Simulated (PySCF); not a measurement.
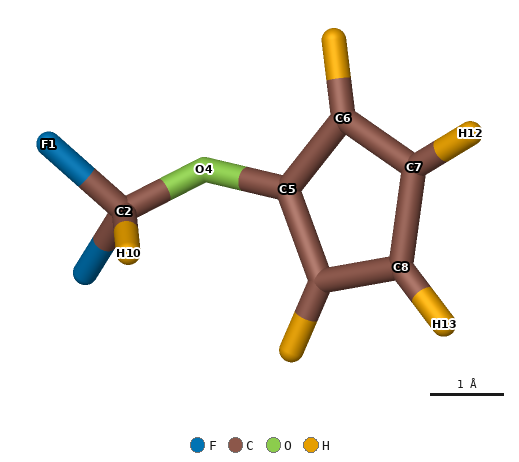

The structure (stick view, seen at a tilt; atoms are numbered from 1 in the order of the input). Bond lengths as drawn: C–C 1.39 Å, C–F 1.38 to 1.39 Å, C–H 1.08 to 1.11 Å and C–O 1.30 to 1.45 Å.

## NMR shielding calculation, with input and output: C6H5F2O (charge −1)

C6H5F2O, charge −1, computed with GIAO LC-wPBE/cc-pVDZ NMR shielding, non-relativistic, gas phase (PySCF 2.14.0).

The geometry comes from this level: GFN2-xTB. Figures and captions count atoms from 1; the log counts them from 0 in places.

Input file
```
{"job": {"kind": "nmr", "xc": "LC-wPBE", "basis": "cc-pVDZ", "pop": false}, "charge": -1, "multiplicity": 1}
F      2.906439    -0.910954     1.374796
C      2.207964    -0.042551     0.547641
F      3.238214     0.689362    -0.016150
O      1.498681    -0.674646    -0.344184
C      0.093753    -0.316664    -0.342587
C     -0.953665    -1.213199    -0.162092
C     -2.129724    -0.464630    -0.205295
C     -1.796532     0.874199    -0.390879
C     -0.408065     0.975579    -0.472937
H      1.654314     0.649396     1.207889
H     -0.862661    -2.279772    -0.033291
H     -3.130916    -0.861412    -0.106936
H     -2.491522     1.699878    -0.460528
H      0.173042     1.874942    -0.617613
```

The first line tells a small driver script what to run in PySCF; the rest is the geometry in Å.

Machine: 1 CPU thread, shared host.

Command:
```bash
OMP_NUM_THREADS=1 python <driver script> task.json out
```

Output
```
coarse grid: 12880 points
cycle   1  E = -506.0398065490  dE =  2.159e+00  |g| = 1.009e+00  |ddm| = 7.130e+00
cycle   2  E = -506.0801612094  dE = -4.035e-02  |g| = 9.963e-01  |ddm| = 2.714e+00
cycle   3  E = -506.2441691854  dE = -1.640e-01  |g| = 6.559e-02  |ddm| = 1.270e+00
cycle   4  E = -506.2450515685  dE = -8.824e-04  |g| = 3.496e-02  |ddm| = 1.558e-01
cycle   5  E = -506.2453219483  dE = -2.704e-04  |g| = 6.011e-03  |ddm| = 5.986e-02
cycle   6  E = -506.2453298722  dE = -7.924e-06  |g| = 3.150e-03  |ddm| = 1.308e-02
final grid: 128528 points
cycle   7  E = -506.2569294982  dE = -6.106e-05  |g| = 1.251e-02  |ddm| = 6.771e-02
cycle   8  E = -506.2569303183  dE = -8.201e-07  |g| = 1.310e-02  |ddm| = 2.822e-02
cycle   9  E = -506.2569561878  dE = -2.587e-05  |g| = 6.031e-04  |ddm| = 1.451e-02
cycle  10  E = -506.2569562616  dE = -7.380e-08  |g| = 3.909e-04  |ddm| = 1.573e-03
cycle  11  E = -506.2569563003  dE = -3.872e-08  |g| = 7.661e-05  |ddm| = 6.406e-04
cycle  12  E = -506.2569563023  dE = -1.916e-09  |g| = 3.044e-05  |ddm| = 1.662e-04
cycle  13  E = -506.2569563028  dE = -5.283e-10  |g| = 8.720e-06  |ddm| = 8.379e-05
```

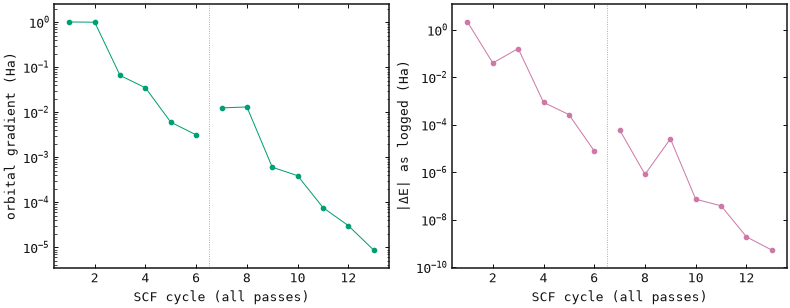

Convergence of the self-consistent field: orbital gradient and size of the energy change against the SCF cycle. The dotted line marks the change from a coarse to the final integration grid. The first 6 cycles use a coarse grid, the final grid takes over at cycle 7, and the field converges after 13 cycles in all.

```
converged SCF energy = -506.2569563028

GIAO shielding tensors (ppm)
atom      isotropic    diamagn.    paramagn.     s11        s22        s33       span
  0 F      283.533     468.936    -185.402    183.909    291.558    375.132    191.223
  1 C       75.113     252.177    -177.064     55.512     74.317     95.510     39.998
  2 F      284.196     469.341    -185.145    185.213    294.302    373.071    187.858
  3 O      224.167     398.594    -174.427    179.257    222.645    270.599     91.342
  4 C       61.111     258.311    -197.200     18.502     67.275     97.556     79.054
  5 C      111.724     254.745    -143.021     52.900    107.984    174.289    121.389
  6 C      106.049     252.769    -146.720     31.034    106.650    180.464    149.430
  7 C      105.787     253.034    -147.248     30.300    106.246    180.814    150.515
  8 C      114.333     256.446    -142.113     57.793    111.036    174.172    116.379
  9 H       25.452      32.741      -7.289     22.369     26.372     27.615      5.246
 10 H       26.618      33.660      -7.041     23.934     27.270     28.651      4.717
 11 H       26.692      31.700      -5.009     24.019     26.856     29.199      5.180
 12 H       26.651      32.128      -5.477     24.008     26.930     29.016      5.007
 13 H       26.807      34.756      -7.949     23.760     27.836     28.824      5.065
```

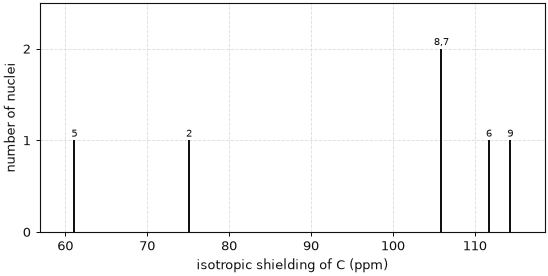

Isotropic shieldings of the carbon nuclei in this fixed geometry, labelled by atom number; shielding grows to the right, so chemical shift grows to the left. The least shielded is C5 (61.1 ppm), the most shielded C9 (114.3 ppm).

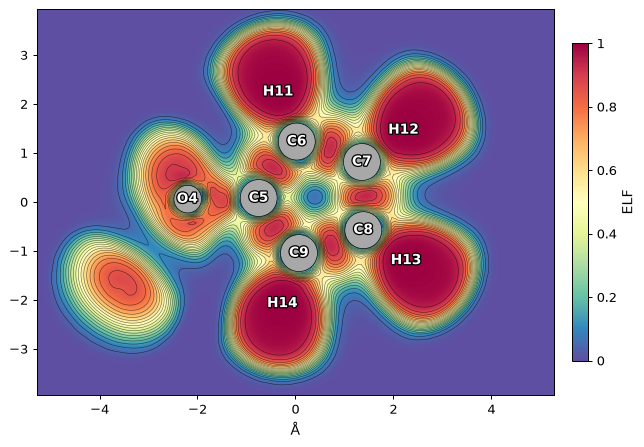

ELF on the plane of atoms C5, C9 and H14. Grey discs, where drawn, cover atomic cores. The section cuts through O, C and H sites. C–C (1.39 Å): the ELF peaks at about 0.90 between the atoms, as expected for localised, shared-pair bonding. C–H (1.08 Å): the ELF climbs to about 1 towards the hydrogen, as it does in any bond to H; a covalent bond by its length. C–O (1.45 Å): the ELF peaks at about 0.90 between the atoms, which marks a shared but strongly polarised pair.

Summary

| quantity | value |
| --- | --- |
| outcome | converged |
| total energy | −506.256956 hartree |
| HOMO | −2.82 eV |
| LUMO | 8.95 eV |
| isotropic shielding, F | 283.5 to 284.2 ppm |
| isotropic shielding, C | 61.1 to 114.3 ppm |
| isotropic shielding, O | 224.2 ppm |
| isotropic shielding, H | 25.5 to 26.8 ppm |
| wall time | 35 s |
| peak memory | 0.7 GiB |

Settings chosen away from the usual ones: LC-wPBE/cc-pVDZ.

Hardware: one thread of Arm Neoverse V2. The machine was shared with other jobs.
